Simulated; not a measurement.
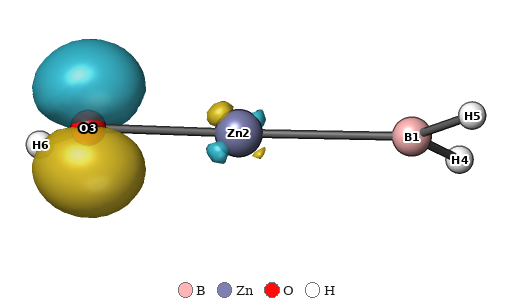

BH3OZn (SMILES [BH2][Zn][OH]). The HOMO−1 at ±0.3 Å⁻³ᐟ² (yellow and cyan are the two phases), seen from one side.

Geometry: PBE0-D4/def2-TZVP.

Method: RKS PBE0-D4/def2-TZVPP.

```xyz
6

B    -1.1056    0.4094   -0.9065
Zn    0.4211   -0.0265    0.3684
O     1.7654   -0.2898    1.5100
H    -1.6639   -0.4372   -1.5430
H    -1.4985    1.5292   -1.0648
H     2.0814   -1.1851    1.6360
```

Describe this orbital and give its energy.

Its weight (Hirshfeld) is mainly on O3 (about 80 %) and Zn2 (about 10 %); it changes sign across the molecular plane (π type). Its energy is −8.02 eV.

Time and hardware: a run of the PBE0-D4/def2-TZVPP single point behind this (6 atoms in its input) needed 2.6 s of wall time on 2 threads of Arm Neoverse V1. The host was shared, so the time is rough. The program was a development build.
